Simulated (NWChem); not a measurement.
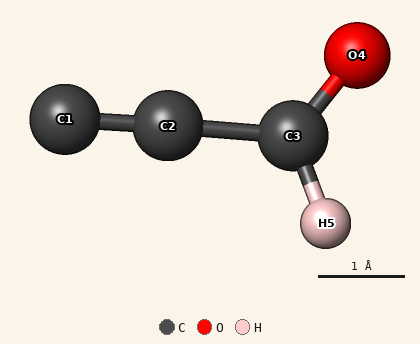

*The structure as given in the input (ball-and-stick view, seen at a tilt; atoms are numbered from 1 in the order of the input).*

Bond lengths as drawn: C–C 1.22 to 1.48 Å, C–H 1.12 Å and C–O 1.25 Å.

**Run report: C3HO, property calculation (part 1 of 2)**

- system: C3HO, multiplicity 2, SMILES [C]#CC=O
- method: TPSS0/STO-6G, UKS (NWChem 7.3.0)

The geometry was optimised with TPSS0/STO-6G.

### Input
```
start c3ho
memory stack 880 mb heap 220 mb global 1100 mb
geometry units au
 C  -0.44710518 -3.77976375  0.00000000
 C   0.09453026 -1.54349404  0.00000000
 C   0.80728388  1.16187611  0.00000000
 O  -0.74113947  2.94841911  0.00000000
 H   2.89626815  1.47261428  0.00000000
end
basis spherical
 * library STO-6G
end
dft
 xc xtpss03 0.75 ctpss03 1.0 hfexch 0.25
 mult 2
 grid fine
 direct
 maxiter 200
 mulliken
 print low
end
property
 dipole
 mulliken
 quadrupole
 moldenfile
 molden_norm janpa
end
task dft property
```

Hardware: 1 thread of Intel Xeon (Granite Rapids), 12 GiB of memory available, shared host.

Launched with:
```bash
nwchem c3ho.nw > c3ho.out
```

### Output
```
Northwest Computational Chemistry Package (NWChem) 7.3.0
             --------------------------------------------------------

           Job information
           ---------------

    nwchem branch   = 7.3.0
    use scalapack   = T
    input           = c3ho.nw
    prefix          = c3ho.
    data base       = ./c3ho.db
    status          = startup
    nproc           =        1

           Memory information
           ------------------

    heap     =     28835834 doubles =      220.0 Mbytes
    stack    =    115343359 doubles =      880.0 Mbytes
    global   =    144179200 doubles =     1100.0 Mbytes (distinct from heap & stack)
    total    =    288358393 doubles =     2200.0 Mbytes
    verify   = yes
    hardfail = no

           Directory information
           ---------------------

  0 permanent = .
  0 scratch   = .

                                NWChem Input Module
                                -------------------

 CS  symmetry detected

          ------
          auto-z
          ------
  Looking for out-of-plane bends
  no constraints, skipping    0.0000000000000000
  no constraints, skipping    0.0000000000000000

                             Geometry "geometry" -> ""
                             -------------------------

 Output coordinates in a.u. (scale by  1.000000000 to convert to a.u.)

  No.       Tag          Charge          X              Y              Z
 ---- ---------------- ---------- -------------- -------------- --------------
    1 C                    6.0000    -0.44675806    -3.78188356     0.00000000
    2 C                    6.0000     0.10133949    -1.54718889     0.00000000
    3 C                    6.0000     0.82191053     1.15610960     0.00000000
    4 O                    8.0000    -0.72134201     2.94712115     0.00000000
    5 H                    1.0000     2.91178432     1.46080786     0.00000000

      Atomic Mass
      -----------

      C                 12.000000
      O                 15.994910
      H                  1.007825

 Effective nuclear repulsion energy (a.u.)      80.8108595556

            Nuclear Dipole moment (a.u.)
            ----------------------------
        X                 Y               Z
 ---------------- ---------------- ----------------
     0.0000000000     0.0000000000     0.0000000000

      Symmetry information
      --------------------

 Group name             Cs
 Group number              2
 Group order               2
 No. of unique centers     5

      Symmetry unique atoms

     1    2    3    4    5

                                Z-matrix (autoz)
                                --------

 Units are Angstrom for bonds and degrees for angles

      Type          Name      I     J     K     L     M      Value
      ----------- --------  ----- ----- ----- ----- ----- ----------
    1 Stretch                  1     2                       1.21760
    2 Stretch                  2     3                       1.48047
    3 Stretch                  3     4                       1.25107
    4 Stretch                  3     5                       1.11761
    5 Bend                     1     3     4               124.84088
    6 Bend                     1     3     5               112.70392
    7 Bend                     2     3     4               124.32435
    8 Bend                     2     3     5               113.22044
    9 Bend                     4     3     5               122.45520
   10 Torsion                  2     3     4     5         180.00000
   11 Torsion                  2     3     5     4         180.00000
   12 Torsion                  1     2     4     3         180.00000
   13 Torsion                  1     2     5     3         180.00000

            XYZ format geometry
            -------------------
     5
 geometry
 C                    -0.23641420    -2.00128674     0.00000000
 C                     0.05362655    -0.81873716     0.00000000
 C                     0.43493635     0.61178690     0.00000000
 O                    -0.38171778     1.55954946     0.00000000
 H                     1.54085001     0.77302629     0.00000000

 ==============================================================================
                                internuclear distances
 ------------------------------------------------------------------------------
       center one      |      center two      | atomic units |       a.u.
 ------------------------------------------------------------------------------
    2 C                |   1 C                |     2.30093  |     2.30093
    3 C                |   2 C                |     2.79769  |     2.79769
    4 O                |   3 C                |     2.36418  |     2.36418
    5 H                |   3 C                |     2.11197  |     2.11197
 ------------------------------------------------------------------------------
                         number of included internuclear distances:          4
 ==============================================================================

 ==============================================================================
                                 internuclear angles
 ------------------------------------------------------------------------------
        center 1       |       center 2       |       center 3       |  degrees
 ------------------------------------------------------------------------------
    1 C                |   2 C                |   3 C                |   178.86
    2 C                |   3 C                |   4 O                |   124.32
    2 C                |   3 C                |   5 H                |   113.22
    4 O                |   3 C                |   5 H                |   122.46
 ------------------------------------------------------------------------------
                            number of included internuclear angles:          4
 ==============================================================================

 Summary of "ao basis" -> "" (spherical)
 ------------------------------------------------------------------------------
       Tag                 Description            Shells   Functions and Types
 ---------------- ------------------------------  ------  ---------------------
 *                           STO-6G                   on all atoms

                              NWChem Property Module
                              ----------------------

  itol2e modified to match energy
  convergence criterion.

                                 NWChem DFT Module
                                 -----------------

                      Basis "ao basis" -> "ao basis" (spherical)
                      -----
  [basis functions not shown]

 Summary of "ao basis" -> "ao basis" (spherical)
 ------------------------------------------------------------------------------
       Tag                 Description            Shells   Functions and Types
 ---------------- ------------------------------  ------  ---------------------
 C                           STO-6G                  3        5   2s1p
 O                           STO-6G                  3        5   2s1p
 H                           STO-6G                  1        1   1s

  Caching 1-el integrals
   Time after variat. SCF:      0.2

     ---------------------------------------------
      Total Density - Mulliken Population Analysis
     ---------------------------------------------

    Atom       Charge   Shell Charges
 -----------   ------   -------------------------------------------------------
    1 C    6     6.25   2.00  1.67  2.58
    2 C    6     6.03   2.00  1.29  2.74
    3 C    6     5.14   2.00  1.16  1.98
    4 O    8     8.70   2.00  1.87  4.83
    5 H    1     0.89   0.89

     --------------------------------------------
      Spin Density - Mulliken Population Analysis
     --------------------------------------------

    Atom       Charge   Shell Charges
 -----------   ------   -------------------------------------------------------
    1 C    6     0.44   0.00  0.06  0.38
    2 C    6     0.28   0.00 -0.00  0.28
    3 C    6     0.04   0.00 -0.00  0.04
    4 O    8     0.14   0.00  0.00  0.14
    5 H    1     0.09   0.09
   Time prior to 1st pass:      0.2

           Memory utilization after 1st SCF pass:
           Heap Space remaining (MW):        0.00                  54
          Stack Space remaining (MW):      115.34           115342996
```

Time and hardware: the NWChem run behind this (5 atoms in its input) took 6.3 s (wall time) on one thread of Intel Xeon 6975P-C (Granite Rapids). The machine was shared, so the time is rough.
